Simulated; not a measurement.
# Lattice dynamics of PbF2 monolayer (1T), part 2 of 2

Task: relax PbF2 monolayer (1T), then find its harmonic phonons.

DFT PBEsol, scalar-relativistic, plane waves, PAW.

So far. Step 4 (Tight relaxation): The largest force component left is 0.36 meV/Å, within the tolerances set. Step 5 (Modes at Γ): Before it was imposed, the acoustic sum rule was missed by 1.4e-4 eV/Å² and the charge sum rule by 7.6e-5 e. Small misses are needed for a sound result but don't prove that mesh and cutoff are converged. The lowest optical mode is real, 98.8 cm⁻¹.

## 6. Phonons on a q mesh

Stability and thermal properties need the whole zone. Linear response on a 3×3×1 q mesh gives force constants as far as a supercell of that size would, and the tensors from the zone-centre run are typed in so that the long-range dipole term is interpolated apart.

Contents of input.yaml:

```yaml
crystal:
  lattice:
    - [3.9217949026, 0.0, 0.0]
    - [-1.9608974513, 3.3963740141, 0.0]
    - [0.0, 0.0, 27.6]
  atoms:
    - { symbol: Pb, position: [0.0, 0.0, 0.3623188406] }
    - { symbol: F, position: [0.3333333333, 0.6666666667, 0.3980907034] }
    - { symbol: F, position: [0.6666666667, 0.3333333333, 0.3265469778] }
  periodic: [true, true, false]
kpoints:
  mp_grid: { grid: [9, 9, 1] }
hamiltonian:
  xc: pbesol
scf:
  occupations: { method: fixed }
output:
  eigenvalues: true
phonons:
  method: dfpt
  qmesh: [3, 3, 1]
  temperatures: { t_max: 1000, t_step: 50 }
  qpath:
    path:
      - [0.0, 0.0, 0.0]
      - [0.5, 0.0, 0.0]
      - [0.33333333, 0.33333333, 0.0]
      - [0.0, 0.0, 0.0]
    npoints: 10
  isolated: true
  non_analytic_term:
    high_frequency_dielectric_tensor: [[1.3774, 0.0, 0.0], [0.0, 1.3774, 0.0], [0.0, 0.0, 1.0926]]
    born_effective_charges:
      - { species: Pb, tensor: [[3.7234, 0.0, 0.0], [0.0, 3.7234, 0.0], [0.0, 0.0, 0.6823]] }
      - { species: F, tensor: [[-1.8617, 0.0, 0.0], [0.0, -1.8617, 0.0], [0.0, 0.0, -0.3411]] }
      - { species: F, tensor: [[-1.8617, 0.0, 0.0], [0.0, -1.8617, 0.0], [0.0, 0.0, -0.3411]] }
    source: "zone-centre run at this cell"
```

Started as:

```sh
$ dft run input.yaml --threads 8 --pin off --max-ram 14336MiB --backend cpu --events-out ev --progress --plain --runs-dir out
```

Numbers of over 12 decimals in the logs are rounded to 6 here.

Output:

```text
Warning: phonons: the dynamical matrix that this run interpolates holds no multipole term above the dipole-dipole one, and a site of this crystal is no centre of inversion, so its interpolated transverse optical and acoustic branches and sound speeds can stay off near Gamma, and the density of states and the thermodynamics with them. What a run solves at a wave vector of phonons.qpoints, Gamma apart, where the deck admits one, is free of this, and under fd what a larger phonons.supercell samples
[...]
Crystal: 3 atoms, lattice volume = 367.629 Å³
Basis set: ecut = 420 eV, 7257 PW (Γ), exchange–correlation on 54×54×384 points (8 copies of the dense FFT grid, shifted against one another)
Bands: 18, of which v1, the nominal top of the filled ones, is band 14 counted from 1 (13 counted from 0)
Symmetry: 12 space group operations
k-points: 12 of 81 (irreducible under 6 space group operations, time reversal used)
[...]
SCF iter   1: F=—  HF=-13356.755423 eV  |F-HF|=—  |Δ(HF+E_count)|=         —  Δρ=4.14e-3  dr2=3.98e-2  ethr=1.77e-3  ⟨swp⟩=6.1  Hψ=1153  notcnv=0  defer=23
[...]
SCF iter   9: F=-13356.747139 eV  HF=-13356.747139 eV  |F-HF|=3.64e-12  |Δ(HF+E_count)|=  2.91e-11  Δρ=2.94e-8  dr2=1.38e-12  ethr=1.00e-12  ⟨swp⟩=18.9  Hψ=2257  notcnv=0
SCF 1 converged in 9 iterations: F = -13356.747139 eV  dr2 = 1.38e-12
[...]
DFPT response loops at q = (0, 0, 0) (fractional): preconditioner auto → none (the input reference at scf.mixing.eps_inf says where Resta's filter doesn't serve); β = 0.50; Broyden in place of MSR1
[...]
SCF converged after 9 iterations
Free energy (F): -13356.747139 eV
[...]
Internal energy: -13356.747139 eV  (E = F + TS)
E sigma→0 (E₀):  -13356.747139 eV
Fermi energy:    -6.861667 eV
[...]
--- Band table (eV; the first three rows and the last of 12) ---
  k-point 0: bands = [... 10 lower, -9.2756, -9.2756, -8.9511, -8.3962, -3.5046, -0.3195 (-0.3234°), 0.0193, 0.5166]
  k-point 1: bands = [... 10 lower, -9.2536, -9.1781, -8.8960, -8.2245, -3.3196, -0.3657 (-0.3664°), 0.1782, 0.2953]
  k-point 2: bands = [... 10 lower, -9.2063, -9.0725, -8.8455, -7.8056, -2.8636, -0.9443 (-0.9443°), 0.4917, 0.6494]
  k-point 11: bands = [... 10 lower, -9.6674, -8.8011, -8.8011, -6.8617, -1.3854, -0.7318, -0.7318, 3.1463]
  ° read free of the cell's end (the report's vacuum.weakly_bound_levels)
--- Phonons (Γ-DFPT): 6 representative perturbations + reference (Σ response iterations 26) ---
  ASR residual: 7.847e-5 → 0.000e0 eV/Å²; symmetrization residual: 4.372e-6 eV/Å²
[...]
ASR residual per site (eV/Å²): 7.85e-5 3.41e-5 3.32e-5
  Γ frequencies (cm⁻¹): 0.00 0.00 0.00 98.78 98.78 231.53 231.76 244.77 244.77
--- Phonons (arbitrary-q DFPT): 3 irreducible q on the 3×3×1 mesh ---
  q = [0.0000, 0.0000, 0.0000] (star 1, of the zone-centre solve; hermiticity 1.38e-6, symmetrization 7.01e-13, taken by the last average 2.03e-7): -0.00 -0.00 0.00 98.78 98.78 231.53 231.76 244.77 244.77
  q = [0.0000, 0.3333, 0.0000] (star 6, 9 solved perturbations on 45 of 81 k-point pairs; hermiticity 9.71e-7, symmetrization 7.82e-11, taken by the last average 1.25e-7): -26.53 47.15 87.65 97.22 143.98 197.83 204.32 217.29 318.90
  q = [0.3333, 0.3333, 0.0000] (star 2, 6 solved perturbations in 192 linear systems a pass and spin channel, the states on 45 of 81 k-point pairs; hermiticity 1.09e-6, symmetrization 1.48e-7, taken by the last average 1.93e-7): -57.35 92.39 92.39 94.77 159.67 159.67 190.94 190.94 316.22
  sum rule: each row above includes the acoustic sum rule's correction from the zone centre's row sums; it moved no ω² by more than (0.70 cm⁻¹)²
  mesh force constants: q→R imaginary residual 1.65e-16; ASR residual 7.847e-5 → 0.000e0 eV/Å²; symmetrization residual 4.441e-15 eV/Å²
  interpolated dispersion: 31 rows × 9 modes
  density of states and harmonic sums: on the 18×18×1 q-mesh, interpolated from the force constants of a 3×3×1 supercell (with the dipole–dipole term of supplied tensors)
  largest difference from the sums on the solved wave vectors: F 1.54e-1 eV, S 1.95e-4 and C_V 4.09e-5 eV/K
  zero-point energy: 0.081601 eV/cell   skipped modes (ω ≤ 0): 29, of them read as no rigid motion or as one in doubt: 26 (7.377e-1 modes/cell left out, lowest -68.70 cm⁻¹)   left out of the sums: 8.30e-2 of the cell's modes: C_V's classical limit lies that fraction below 3 k_B per atom; for a crystal, a wire or a layer, F and S can be off by more, and a phonons.interpolated_qmesh denser along its periods is the remedy for the sampling
```

Run time: 50 s. Hardware: 8 threads of Intel Xeon Platinum 8488C (Sapphire Rapids), shared host; peak memory 1.6 GiB.

Numbers from this step:

```yaml
sum_rule_residual_before_enforcement: 7.85e-5 eV/Å²
lowest_frequency_on_the_path: -68.70 cm⁻¹
highest_frequency_on_the_path_or_at_a_solved_wavevector: 339.6 cm⁻¹
lowest_mode_on_the_q_mesh_acoustic_modes_at_gamma_apart: -57.35 cm⁻¹
```

Frequencies (cm⁻¹) solved at each irreducible wavevector; negative means imaginary. Frequencies by wavevector, by row:

```
q in reciprocal lattice units  star  mode 1  mode 2  mode 3  mode 4  mode 5  mode 6  mode 7  mode 8  mode 9
                        0 0 0     1       0       0       0    98.8    98.8   231.5   231.8   244.8   244.8
                   0 0.3333 0     6   -26.5    47.1    87.7    97.2     144   197.8   204.3   217.3   318.9
              0.3333 0.3333 0     2   -57.4    92.4    92.4    94.8   159.7   159.7   190.9   190.9   316.2
```

Interpolated from a 3×3×1 q mesh, with the LO-TO term (at Γ the limit along the path; where Γ stands inside the path, tables give the limit on arrival). Phonon branches along the path, in cm⁻¹:

```
point  branch 1  branch 2  branch 3  branch 4  branch 5  branch 6  branch 7  branch 8  branch 9
    Γ         0         0         0        99        99       232       232       245       245
    M       -69        35        77        90       108       190       200       212       340
    K       -57        92        92        95       160       160       191       191       316
    Γ         0         0         0        99        99       232       232       245       245
```

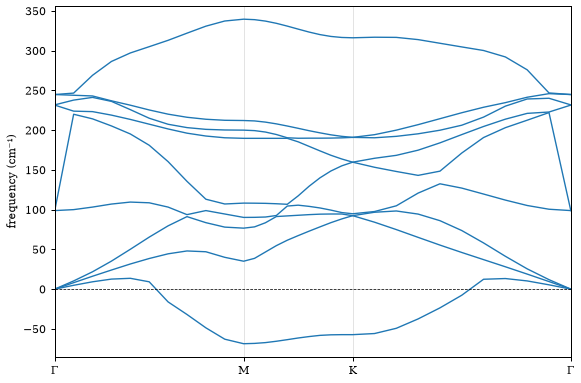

Phonon branches along the path.

The phonon density of states has structure finer than the step of the table below, so its rows give means over 20 cm⁻¹, whole bins alone (the curve runs from -67.5 to 342 cm⁻¹). Peaks (cm⁻¹: height): -57.5: 0.0277, 12.5: 0.0389, 47.5: 0.0384, 97.5: 0.0795, 107.5: 0.0622, 192.5: 0.111, 317.5: 0.0400.

Tetrahedra on a 18×18×1 mesh, mean over bins of 5 cm-1. Interpolated from a 3×3×1 q mesh. The phonon density of states by wavenumber; means over each step:

```
wavenumber (cm⁻¹)  phonon density of states (1/cm⁻¹/cell)
              -40                                  0.0110
              -20                                 0.00766
                0                                 0.00945
               20                                  0.0155
               40                                  0.0232
               60                                  0.0236
               80                                  0.0242
              100                                  0.0557
              120                                  0.0288
              140                                  0.0138
              160                                 0.00973
              180                                  0.0270
              200                                  0.0778
              220                                  0.0425
              240                                  0.0147
              260                                 0.00136
              280                                 0.00316
              300                                  0.0126
              320                                  0.0256
```

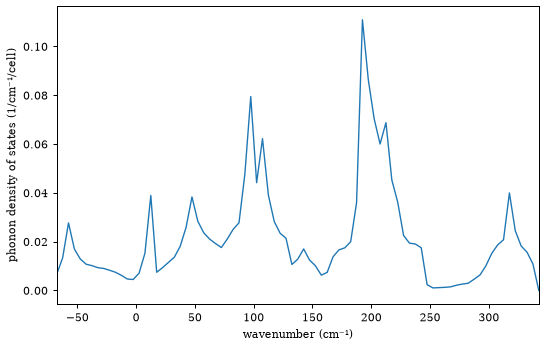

Phonon density of states, plotted against wavenumber.

The partial phonon density of states has structure finer than the step of the table below, so its rows give means over 25 cm⁻¹, whole bins alone (the curve runs from -71.6 to 370 cm⁻¹). Peaks (cm⁻¹: height): F -54.9: 0.0101, 117.3: 0.0433, 192.2: 0.0767, 322.7: 0.0250; Pb -54.9: 0.0158, 9.0: 0.0245, 47.8: 0.0343, 97.8: 0.0355, 200.6: 0.0116.

Phonopy on the run's constants, 17x17x1 mesh, Gaussian sigma 3.2 cm-1. Interpolated from a 3×3×1 q mesh. Table of partial phonon density of states by wavenumber; means over each step; values in 1/cm⁻¹/cell:

```
wavenumber (cm⁻¹)        F       Pb
              -50  0.00595   0.0112
              -25  0.00171  0.00786
                0  0.00167  0.00988
               25  0.00200   0.0123
               50  0.00212   0.0261
               75  0.00602   0.0141
              100   0.0240   0.0201
              125   0.0254  0.00541
              150   0.0122   8.7e-4
              175   0.0206  0.00158
              200   0.0653  0.00801
              225   0.0327  0.00128
              250  0.00820   1.2e-4
              275  0.00333   1.7e-4
              300  0.00517   2.2e-4
              325   0.0172   2.6e-4
              350  0.00590   3.1e-5
```

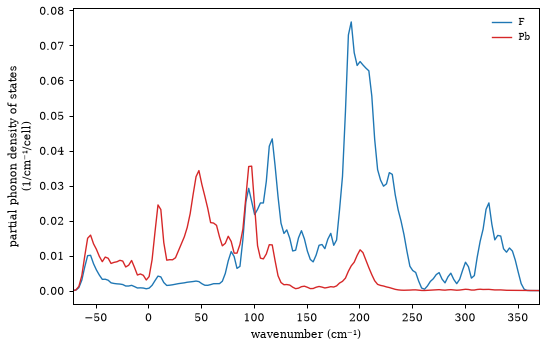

Partial phonon density of states, plotted against wavenumber.

Symmetry leaves 3 wavevectors to solve. The lowest mode among them, the acoustic zeros apart, lies at q = (0.333, 0.333, 0) and is imaginary, 57.4i cm⁻¹, so the energy falls along it. Between them the interpolated path dips to 69i cm⁻¹.

## 7. Another isotope

An isotope changes the mass and not the force constants, so no new electronic calculation is needed; the shifts show which modes move this element.

The same force constants with the mass of Pb changed from 207.200 to 203.973 u (phonopy, no LO-TO term). Both lists are sorted by frequency; levels can cross, so a row need not hold one and the same mode. Modes under 3 cm⁻¹ are left out. Isotope shifts, by row:

```
              q  rank  natural mass (cm⁻¹)  changed mass (cm⁻¹)
          0 0 0     4                98.78                 98.9
          0 0 0     5                98.78                 98.9
          0 0 0     6                231.5                231.8
          0 0 0     7                231.8                231.8
          0 0 0     8                244.8                244.8
          0 0 0     9                244.8                244.8
     0 0.3333 0     1               -26.53                -26.7
     0 0.3333 0     2                47.15                47.51
     0 0.3333 0     3                87.65                88.19
     0 0.3333 0     4                97.22                97.23
     0 0.3333 0     5                  144                144.1
     0 0.3333 0     6                197.8                197.9
     0 0.3333 0     7                204.3                204.6
     0 0.3333 0     8                217.3                217.3
     0 0.3333 0     9                318.9                  319
0.3333 0.3333 0     1               -57.35                -57.6
0.3333 0.3333 0     2                92.39                93.03
0.3333 0.3333 0     3                92.39                93.03
0.3333 0.3333 0     4                94.77                95.09
0.3333 0.3333 0     5                159.7                159.7
0.3333 0.3333 0     6                159.7                159.7
0.3333 0.3333 0     7                190.9                191.1
0.3333 0.3333 0     8                190.9                191.1
0.3333 0.3333 0     9                316.2                316.2
```

A mode of this element alone would shift by +0.79 %. The highest zone-centre frequency without the field goes from 244.8 to 244.8 cm⁻¹ (+0.0 %). The product of the frequency ratios over all optical modes at Γ is 1.004; the product rule, (m/m′)^(3k/2) (M′/M)^(3/2) with k = 1 such atoms and M the mass of the cell, gives 1.004.

## 8. Results

```yaml
space_group_after_relaxation_within_0p01_a: P-3m1
area_per_atom: 4.44 Å²
gap_on_the_k_mesh: 3.36 eV
highest_optical_mode_at_the_zone_centre_no_lo_to_term: 245 cm⁻¹
lowest_optical_zone_centre_mode: 98.8 cm⁻¹
largest_born_charge_third_of_the_trace: 2.71 e
lowest_mode_on_the_q_mesh_acoustic_modes_at_gamma_apart: -57.4 cm⁻¹
highest_frequency_on_the_path_or_at_a_solved_wavevector: 340 cm⁻¹
imaginary_modes_on_the_3x3x1_q_mesh: yes
```

In words: Modes are clearly imaginary (beyond 10i cm⁻¹) at 2 of the 3 irreducible wavevectors, most at q = (0.333, 0.333, 0) (57.4i cm⁻¹), so this structure is not a minimum of the energy. Without the field, the optical modes at Γ span 99 to 245 cm⁻¹. The highest mode in this list at Γ, 244.8 cm⁻¹, is mostly motion of F (100 % of the kinetic energy). The strongest infrared line is at 99 cm⁻¹. Averaged over orientations, the strongest Raman line at 532 nm and 300 K is at 245 cm⁻¹. In a sheet or slab the interpolated bending branch near Γ is rough, since the rotational sum rule isn't imposed. Dielectric tensors refer to the cell with its vacuum. Spin-orbit coupling is left out, which can matter for the heavy elements here. The starting cell was built on a prototype and not taken from a measurement. These are harmonic frequencies at zero temperature: anharmonic shifts, linewidths and thermal expansion are left out.

[Logs are printed without paths, hosts, clocks, repeated set-up lines and the standing remarks that a program may print on its own settings, such as how far it seeks lower states.]

[Hosts, paths, dates, database ids (printed as entryN), source tags and the programs' standing remarks are cut or masked in the printed files.]
